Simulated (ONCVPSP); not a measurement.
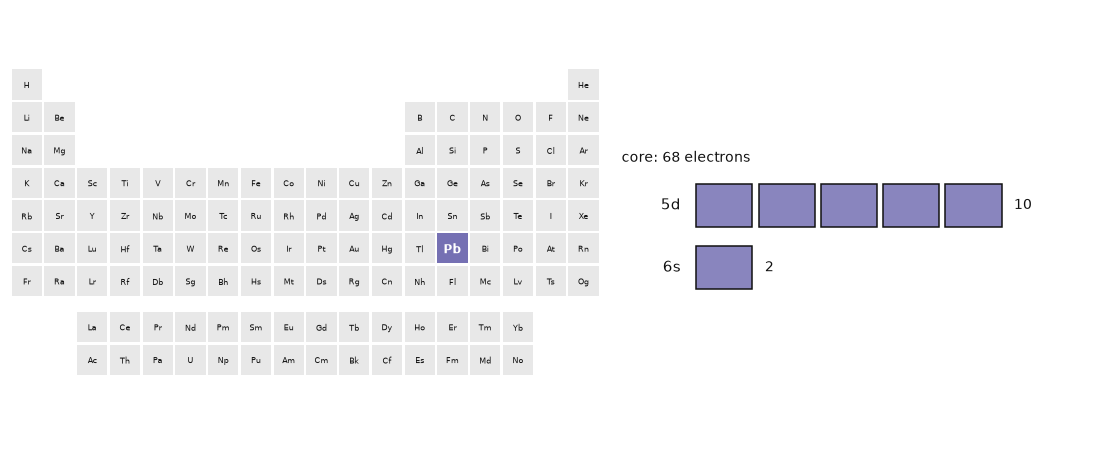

Left, the place of lead in the periodic table; right, the valence shells of the reference configuration: a box for each of the 2l + 1 orbitals, shaded by the share of the shell that is filled, with the electron count at the right.

# Pb: pseudopotential generation

System: lead (Pb, Z = 82), core [Xe] 4f14, reference valence 5d10 6s2 (an ion of charge +2), valence charge 14.
Method: ONCV potential, PBE, scalar-relativistic, made with ONCVPSP 4.0.1.

**Input file**
```
# ATOM AND REFERENCE CONFIGURATION
# atsym  z   nc   nv     iexc    psfile
  Pb 82.00   12    2        4      upf
#
#   n    l    f
    1    0    2.00
    2    0    2.00
    2    1    6.00
    3    0    2.00
    3    1    6.00
    3    2   10.00
    4    0    2.00
    4    1    6.00
    4    2   10.00
    4    3   14.00
    5    0    2.00
    5    1    6.00
    5    2   10.00
    6    0    2.00
#
# PSEUDOPOTENTIAL AND OPTIMIZATION
# lmax
    2
#
#   l,   rc,      ep,       ncon, nbas, qcut
    0    2.05    0.00    4    8    2.50
    1    2.00    0.32    3    7    3.60
    2    1.65    0.00    4    7    8.00
#
# LOCAL POTENTIAL
# lloc, lpopt,  rc(5),   dvloc0
    4    5    1.65    0.00
#
# VANDERBILT-KLEINMAN-BYLANDER PROJECTORs
# l, nproj, debl
    0    3    0.80
    1    3    2.30
    2    2    5.00
#
# MODEL CORE CHARGE
# icmod, fcfact, rcfact
    3    1.75    1.10
#
# LOG DERIVATIVE ANALYSIS
# epsh1, epsh2, depsh
   -3.00    5.00    0.02
#
# OUTPUT GRID
# rlmax, drl
    6.00    0.01
#
# TEST CONFIGURATIONS
# ncnf
    4
# nvcnf
#   n    l    f
    3
    5    2   10.00
    6    0    2.00
    6    1    2.00
#
    3
    5    2   10.00
    6    0    2.00
    6    1    1.00
#
    2
    5    2   10.00
    6    0    1.00
#
    3
    5    2    9.00
    6    0    2.00
    6    1    2.00
#
```

Hardware: 1 CPU thread, shared host.

Run as:
```bash
oncvpsp.x < Pb.dat > Pb.out
```

**Log (extracts)**
```
ONCVPSP  (Optimized Norm-Conservinng Vanderbilt PSeudopotential)
scalar-relativistic version 4.0.1

#   n    l    f        energy (Ha)
    1    0    2.00    -3.2396559E+03
    2    0    2.00    -5.7994729E+02
    2    1    6.00    -4.9744129E+02
    3    0    2.00    -1.3968722E+02
    3    1    6.00    -1.1603586E+02
    3    2   10.00    -9.1942544E+01
    4    0    2.00    -3.2104200E+01
    4    1    6.00    -2.4355186E+01
    4    2   10.00    -1.5394118E+01
    4    3   14.00    -5.5010543E+00
    5    0    2.00    -5.9142263E+00
    5    1    6.00    -3.7709506E+00
    5    2   10.00    -1.3908420E+00
    6    0    2.00    -1.0085127E+00

Reference configufation results
  iterations    20
  all-electron total energy (Ha)   -2.08811717D+04

Begin loop to  construct optimized pseudo wave functions
and semi-local pseudopoentials for all angular momenta

WARNING wellstate: negative energy specified for n= 7 l=  0
WARNING scattering state with energy  0.25000000
WARNING will be used for the first projector

   Wellstate for l =  0  n =  8
     eigenvalue =   0.2500
     asymptotic potential =   0.7500
     half-point radius =  6.4477

   Wellstate for l =  0  n =  8
     eigenvalue =   1.0500
     asymptotic potential =   1.5500
     half-point radius =  4.1242

Calculating optimized projector #   1

 for l=   0

    Fraction of norm inside rc  0.470753
    Optimizing pswf for qcut=   2.50 a_B^-1,  ecut=   3.13 Ha
    Residual kinetic energy error=  3.17D-02 Ha

    Energy error per electron        Cutoff
         Ha          eV             Ha
         0.01000     0.27211        7.60
         0.00100     0.02721       34.67
         0.00010     0.00272       42.12
         0.00001     0.00027       55.81

Calculating optimized projector #   2

 for l=   0

    Fraction of norm inside rc  0.071525
    Optimizing pswf for qcut=   2.50 a_B^-1,  ecut=   3.13 Ha
    Residual kinetic energy error=  2.51D-02 Ha

    Energy error per electron        Cutoff
         Ha          eV             Ha
         0.01000     0.27211        4.03
         0.00100     0.02721       12.46
         0.00010     0.00272       39.97
         0.00001     0.00027       57.85

Calculating optimized projector #   3

 for l=   0

    Fraction of norm inside rc  0.082207
    Optimizing pswf for qcut=   2.50 a_B^-1,  ecut=   3.13 Ha
    Residual kinetic energy error=  1.01D-01 Ha

    Energy error per electron        Cutoff
         Ha          eV             Ha
         0.01000     0.27211        5.97
         0.00100     0.02721       20.68
         0.00010     0.00272       50.21
         0.00001     0.00027       61.26

WARNING wellstate: moderately localized bound state found for n= 6 l=  1
WARNING scattering state with energy  0.05000000
WARNING will be used for the first projector

   Wellstate for l =  1  n =  7
     eigenvalue =   0.0500
     asymptotic potential =   0.5500
     half-point radius =  4.8121

   Wellstate for l =  1  n =  8
     eigenvalue =   2.3500
     asymptotic potential =   2.8500
     half-point radius =  3.4637

   Wellstate for l =  1  n =  9
     eigenvalue =   4.6500
     asymptotic potential =   5.1500
     half-point radius =  3.4819

Calculating optimized projector #   1

 for l=   1

    Fraction of norm inside rc  0.114660
    Optimizing pswf for qcut=   3.60 a_B^-1,  ecut=   6.50 Ha
    Residual kinetic energy error=  8.13D-04 Ha

    Energy error per electron        Cutoff
         Ha          eV             Ha
         0.01000     0.27211        3.92
         0.00100     0.02721        6.40
         0.00010     0.00272       18.12
         0.00001     0.00027       36.57

Calculating optimized projector #   2

 for l=   1

    Fraction of norm inside rc  0.091638
    Optimizing pswf for qcut=   3.60 a_B^-1,  ecut=   6.50 Ha
    Residual kinetic energy error=  2.65D-02 Ha

    Energy error per electron        Cutoff
         Ha          eV             Ha
         0.01000     0.27211        7.57
         0.00100     0.02721       22.14
         0.00010     0.00272       58.31

Calculating optimized projector #   3

 for l=   1

    Fraction of norm inside rc  0.065482
    Optimizing pswf for qcut=   3.60 a_B^-1,  ecut=   6.50 Ha
    Residual kinetic energy error=  1.34D-01 Ha

    Energy error per electron        Cutoff
         Ha          eV             Ha
         0.01000     0.27211       22.04
         0.00100     0.02721       66.47
         0.00010     0.00272       92.23

   Wellstate for l =  2  n =  8
     eigenvalue =   3.6092
     asymptotic potential =   4.1092
     half-point radius =  3.2665

Calculating optimized projector #   1

 for l=   2

    Fraction of norm inside rc  0.794397
    Optimizing pswf for qcut=   8.00 a_B^-1,  ecut=  31.97 Ha
    Residual kinetic energy error=  1.39D-05 Ha

    Energy error per electron        Cutoff
         Ha          eV             Ha
         0.01000     0.27211       19.98
         0.00100     0.02721       24.80
         0.00010     0.00272       28.89
         0.00001     0.00027       34.69

Calculating optimized projector #   2

 for l=   2

    Fraction of norm inside rc  0.066522
    Optimizing pswf for qcut=   8.00 a_B^-1,  ecut=  31.97 Ha
    Residual kinetic energy error=  1.61D-05 Ha

    Energy error per electron        Cutoff
         Ha          eV             Ha
         0.01000     0.27211       19.57
         0.00100     0.02721       24.89
         0.00010     0.00272       29.15
         0.00001     0.00027       33.66

Construct Vanderbilt / Kleinmman-Bylander projectors

B matrix Hermiticity error, ll=   0
   1   2   -7.9008E-05
   1   3   -1.5871E-04
   2   3   -3.1734E-05

  Orthonormal projector coefficients -2.8269E+02  8.0325E+00  1.8559E+00

B matrix Hermiticity error, ll=   1
   1   2    1.1916E-04
   1   3   -2.0908E-04
   2   3    1.3508E-04

  Orthonormal projector coefficients  7.9472E+01  6.1215E+00  1.0374E+00

B matrix Hermiticity error, ll=   2
   1   2    5.6160E-04

  Orthonormal projector coefficients -1.2956E+00 -3.7789E-01

Model core correction analysis
  based on d2Exc/dn_idn_j

d2excae - all-electron derivatives

   -1.979211D-02   -1.030880D-02
   -1.030796D-02   -2.903455D-02

d2excps - pseudofunction derivatives with no core correction

   -2.998653D-02   -1.265746D-02
   -1.265624D-02   -3.017905D-02

rms 2nd derivative error    5.391351E-03

rmatch, rhocmatch    1.0663    8.8350

Teter function model core charge with specified parameters

d2excps - pseudofunction derivatives with core correction

   -2.752286D-02   -1.244003D-02
   -1.243880D-02   -3.018142D-02

rms 2nd derivative error    4.188149E-03

Pseudoatom total energy  -59.455192

Diagnostic tests using Vanderbilt-Kleinman-Bylander pseudopotentials
  1 or more projectors used as specified by nproj input data

   l    rcore       rmatch      e in        delta e   norm test  slope test

   0   2.0590132   2.1215293  -1.0085127  -0.0000031   1.0000619   1.0000805
   0   2.0590132   2.1215293   0.2500000   0.0000002   1.0002198   1.0002198
   0   2.0590132   2.1215293   1.0500000   0.0000006   1.0003146   1.0003146

   1   2.0103293   2.0713672   0.0500000   0.0000180   0.9999304   0.9999304
   1   2.0103293   2.0713672   2.3500000   0.0000885   1.0005177   1.0005177
   1   2.0103293   2.0713672   4.6500000   0.0009315   0.9995538   0.9995538

   2   1.6501896   1.7002929  -1.3908420  -0.0000393   1.0002713   1.0002601
   2   1.6501896   1.7002929   3.6091580   0.0001164   1.0001394   1.0001394

 Testing for bound ghosts
   n   l    E NL Schr. Eq   E Basis Diag.   E Cutoff

       0                     -246.472780     81.96  WARNING - GHOST(-)
   1   0       -1.008516       -1.008108     81.96

   2   1       -0.631831       -0.625313     74.66

   3   2       -1.390881       -1.390770     95.08

 Testing for highly-localized positive-energy ghosts
       l    <radius>/rc     E Basis Diag.   E Cutoff

       0        0.255891        1.444569     81.96  WARNING - GHOST(+)

       1        0.384555        5.525505     74.66  WARNING - GHOST(+)

       1        0.786218       48.901967     74.66  WARNING - GHOST(+)

       1        0.703298      111.531124     74.66  WARNING - GHOST(+)

Test configuration 0

   n   l     f        eae           eps        diff
   1   0  2.0000-3239.65592507
   2   0  2.0000 -579.94728826
   2   1  6.0000 -497.44129063
   3   0  2.0000 -139.68721944
   3   1  6.0000 -116.03586365
   3   2 10.0000  -91.94254402
   4   0  2.0000  -32.10419988
   4   1  6.0000  -24.35518634
   4   2 10.0000  -15.39411758
   4   3 14.0000   -5.50105429
   5   0  2.0000   -5.91422626
   5   1  6.0000   -3.77095058
   5   2 10.0000   -1.39084196   -1.39088125   -3.93D-05
   6   0  2.0000   -1.00851265   -1.00851571   -3.06D-06

    Total energies and differences
      AE_ref= -2.08811717D+04  AE_tst= -2.08811717D+04  dif=  0.00D+00
      PS_ref= -5.94551917D+01  PS_tst= -5.94551917D+01  dif=  1.42D-14
      PSP excitation error= -1.42D-14

Test configuration 1

   n   l     f        eae           eps        diff
   1   0  2.0000-3239.03445423
   2   0  2.0000 -579.32866961
   2   1  6.0000 -496.82245232
   3   0  2.0000 -139.06925552
   3   1  6.0000 -115.41787571
   3   2 10.0000  -91.32467310
   4   0  2.0000  -31.48655995
   4   1  6.0000  -23.73758743
   4   2 10.0000  -14.77662339
   4   3 14.0000   -4.88367876
   5   0  2.0000   -5.29784881
   5   1  6.0000   -3.15438321
   5   2 10.0000   -0.77824862   -0.78185239   -3.60D-03
   6   0  2.0000   -0.44247095   -0.44267740   -2.06D-04
   6   1  2.0000   -0.12853929   -0.12901134   -4.72D-04

    Total energies and differences
      AE_ref= -2.08811717D+04  AE_tst= -2.08819075D+04  dif= -7.36D-01
      PS_ref= -5.94551917D+01  PS_tst= -6.01927043D+01  dif= -7.38D-01
      PSP excitation error=  1.77D-03

Test configuration 2

   n   l     f        eae           eps        diff
   1   0  2.0000-3239.31894274
   2   0  2.0000 -579.61223514
   2   1  6.0000 -497.10609266
   3   0  2.0000 -139.35262244
   3   1  6.0000 -115.70125137
   3   2 10.0000  -91.60800694
   4   0  2.0000  -31.76984434
   4   1  6.0000  -24.02086295
   4   2 10.0000  -15.05986909
   4   3 14.0000   -5.16689211
   5   0  2.0000   -5.58083460
   5   1  6.0000   -3.43752466
   5   2 10.0000   -1.06031038   -1.06281016   -2.50D-03
   6   0  2.0000   -0.70661687   -0.70696591   -3.49D-04
   6   1  1.0000   -0.36222222   -0.36299161   -7.69D-04

    Total energies and differences
      AE_ref= -2.08811717D+04  AE_tst= -2.08816658D+04  dif= -4.94D-01
      PS_ref= -5.94551917D+01  PS_tst= -5.99502990D+01  dif= -4.95D-01
      PSP excitation error=  1.02D-03

Test configuration 3

   n   l     f        eae           eps        diff
   1   0  2.0000-3240.10002336
   2   0  2.0000 -580.38714100
   2   1  6.0000 -497.88124369
   3   0  2.0000 -140.12685362
   3   1  6.0000 -116.47550149
   3   2 10.0000  -92.38198669
   4   0  2.0000  -32.54357021
   4   1  6.0000  -24.79442974
   4   2 10.0000  -15.83313271
   4   3 14.0000   -5.93987984
   5   0  2.0000   -6.35113799
   5   1  6.0000   -4.20697571
   5   2 10.0000   -1.81672019   -1.81585999    8.60D-04
   6   0  1.0000   -1.37769866   -1.37671864    9.80D-04

    Total energies and differences
      AE_ref= -2.08811717D+04  AE_tst= -2.08799807D+04  dif=  1.19D+00
      PS_ref= -5.94551917D+01  PS_tst= -5.82641014D+01  dif=  1.19D+00
      PSP excitation error= -3.10D-05

Test configuration 4

   n   l     f        eae           eps        diff
   1   0  2.0000-3239.54957850
   2   0  2.0000 -579.84933343
   2   1  6.0000 -497.34301449
   3   0  2.0000 -139.58640151
   3   1  6.0000 -115.93496710
   3   2 10.0000  -91.84263098
   4   0  2.0000  -32.00053905
   4   1  6.0000  -24.25129003
   4   2 10.0000  -15.29021116
   4   3 14.0000   -5.39646270
   5   0  2.0000   -5.79696752
   5   1  6.0000   -3.64211405
   5   2  9.0000   -1.23099591   -1.24237175   -1.14D-02
   6   0  2.0000   -0.79233867   -0.79398155   -1.64D-03
   6   1  2.0000   -0.41566433   -0.41450974    1.15D-03

    Total energies and differences
      AE_ref= -2.08811717D+04  AE_tst= -2.08809093D+04  dif=  2.62D-01
      PS_ref= -5.94551917D+01  PS_tst= -5.91867729D+01  dif=  2.68D-01
      PSP excitation error= -5.96D-03
```

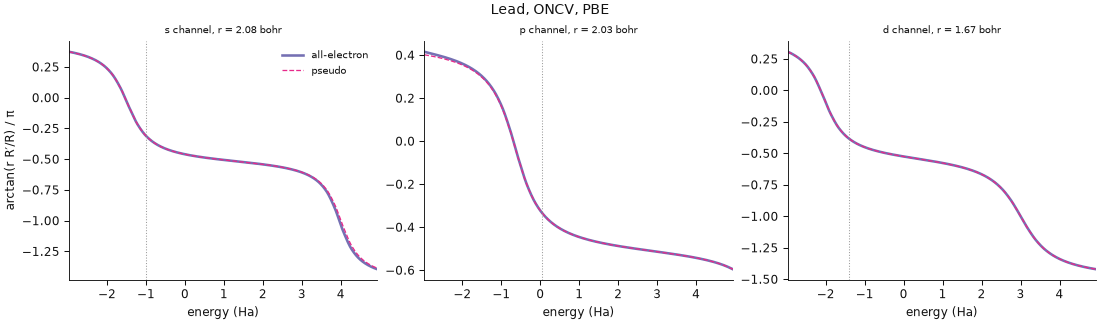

Unwrapped phase arctan(r R′/R) in units of π against energy, all-electron (solid) and pseudo (dashed); the pseudo phase is matched to the all-electron one at the reference energy. Here R(r) is the radial function. The dotted line marks the reference energy of the channel. Not drawn: f: not judged.

- Range over which the phases agree within 0.05 rad: s: up to about 3.6 Ha; p: over the whole range drawn; d: over the whole range drawn.
- Ghost states: the plot shows none: the two phases stay within 0.12 rad of each other in all channels drawn. The separate test gives: GHOST(-) flagged for s at -6706.9 eV; GHOST(+) flagged for s at 39.3 eV, p at 150.4 eV (flags above 300 eV left out). The bound ghosts lie below the range of the plot.

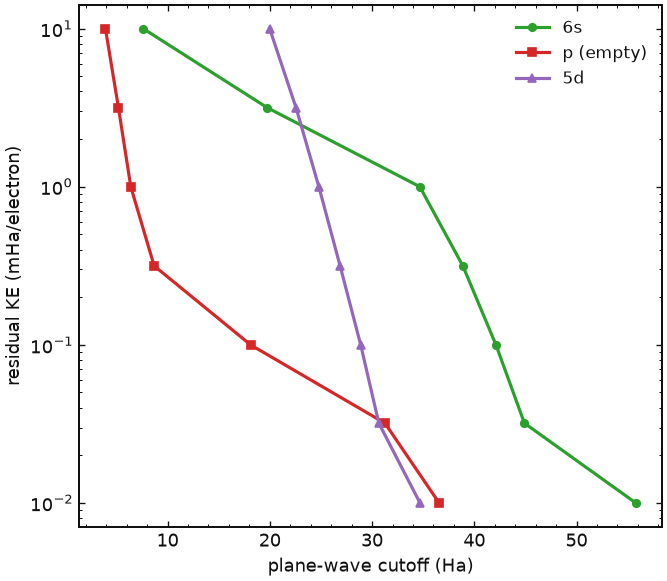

Residual kinetic energy of the pseudo-waves (the first of each channel, and further valence shells) beyond the plane-wave cutoff, as the generator prints it.

- Hardest wave at 1 mHa per electron: 6s, with rc = 2.05 bohr and qcut = 2.5 1/bohr. The optimisation minimises, but can't always remove, the kinetic energy above qcut²/2 = 3.1 Ha, and a larger rc would as a rule soften the wave at some cost in transferability.
- Cutoffs for 1 mHa per electron: 6s: 35 Ha; 5d: 25 Ha; p (empty): 6.4 Ha.
- Cutoffs for the occupied states: 35 Ha for 1 mHa and 42 Ha for 0.1 mHa per electron. The first is set by 6s. The potential isn't sound: its ghost test gives GHOST(-) flagged for s at -6706.9 eV; GHOST(+) flagged for s at 39.3 eV, p at 150.4 eV (flags above 300 eV left out).

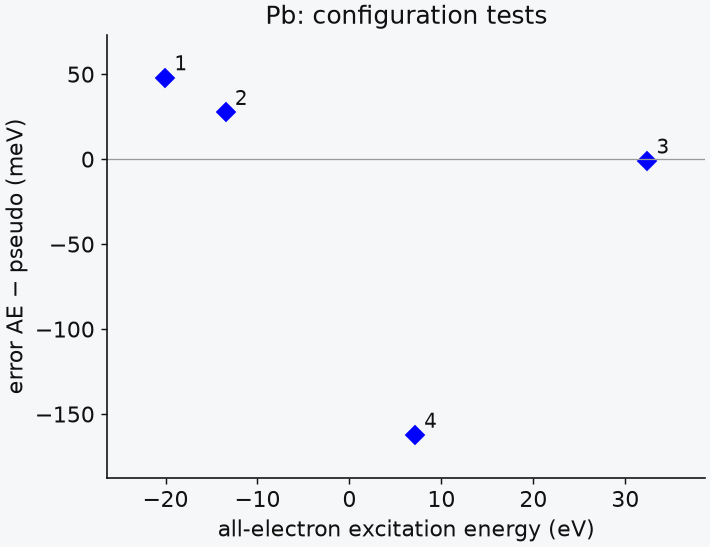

Errors, all-electron minus pseudo, of the energies of valence configurations relative to the unpolarised reference 5d10 6s2. Points: 1 = 5d10 6s2 6p2; 2 = 5d10 6s2 6p1; 3 = 5d10 6s1; 4 = 5d9 6s2 6p2.

- Worst configuration: 5d9 6s2 6p2 (charge +1): the error is -162 meV on an all-electron energy of +7.14 eV relative to the reference, or 2.3 %.
- Configurations within 10 meV and within 50 meV: 1 and 3 of 4.

**Results in brief**

- outcome: generated, with a ghost state
- cutoffs needed: 35 Ha and 42 Ha (the cutoffs at which the residual kinetic energy of the hardest occupied pseudo-wave falls to 1 and 0.1 mHa per electron)
- ghost test: GHOST(-) flagged for s at -6706.9 eV; GHOST(+) flagged for s at 39.3 eV, p at 150.4 eV (flags above 300 eV left out)
- largest excitation error: -162 meV (all-electron minus pseudo) for 5d9 6s2 6p2, out of 4 test configurations
- rms error of d²Exc/dni dnj: 5.39 mHa without and 4.19 mHa with the model core
- range over which the phases arctan(r R′/R) at the test radius agree within 0.05 rad (a looser test near the poles than one of phase shifts): s: up to about 3.6 Ha; p: over the whole range computed; d: over the whole range computed; f: not judged, local potential alone
- wall time: 6.1 s

**Notes**

The potential has a bound ghost state, so it can't be used as it stands. Warnings of the program, in the generation or the tests: wellstate: moderately localized bound state found for n= 6 l= 1; wellstate: negative energy specified for n= 7 l= 0.
